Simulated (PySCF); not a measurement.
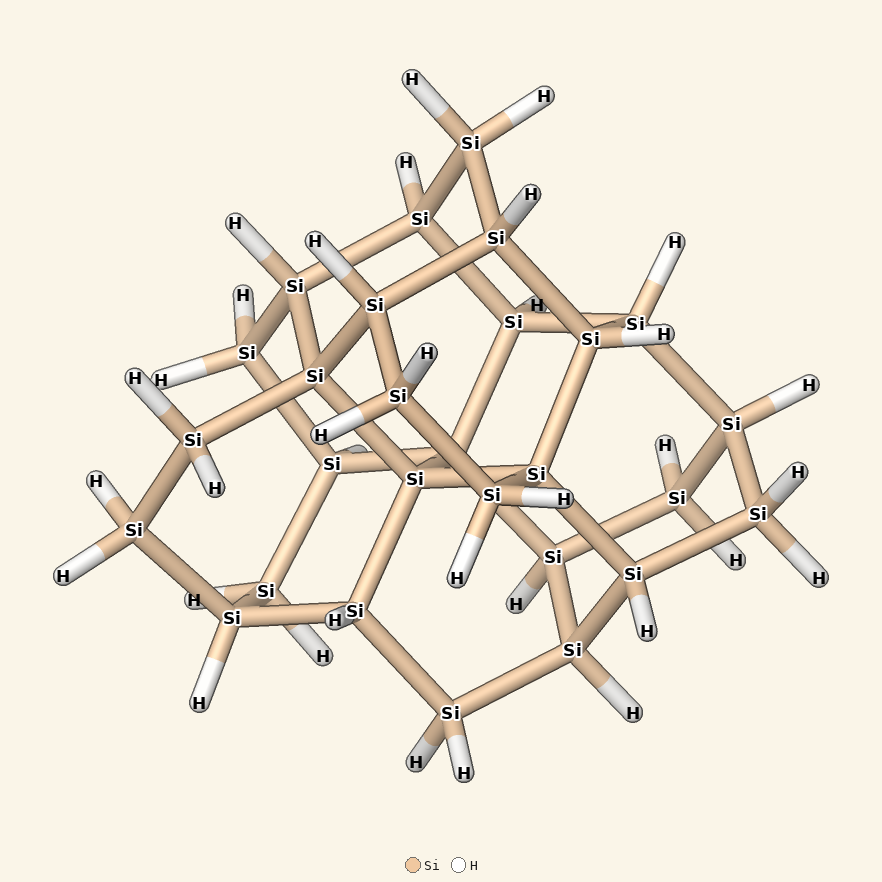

The geometry was computed by an optimisation with GFN2-xTB. No frequency run is at hand to confirm it as a minimum. Method: PBE/6-31G*, gas phase (PySCF 2.14.0). Excitations: vertical, linear response.

**Estimate the HOMO–LUMO gap.**

3.53 eV.

**What is the lowest vertical singlet excitation?**

3.59 eV.

**Estimate the HOMO energy (Kohn–Sham orbital).**

−5.81 eV.

**Estimate the dipole moment.**

0.11 D.

The geometry is semi-empirical. Around Si such bond lengths and angles can be off by a tenth of an ångström or more and by several degrees, and values that hang on the shape move with them.

Timing: the TDDFT PBE/6-31G* run behind this (62 atoms in its input) took 90 s on 4 threads of Arm Neoverse V1, with a peak memory of 2.8 GiB. The host was shared with other jobs, which can slow a run.
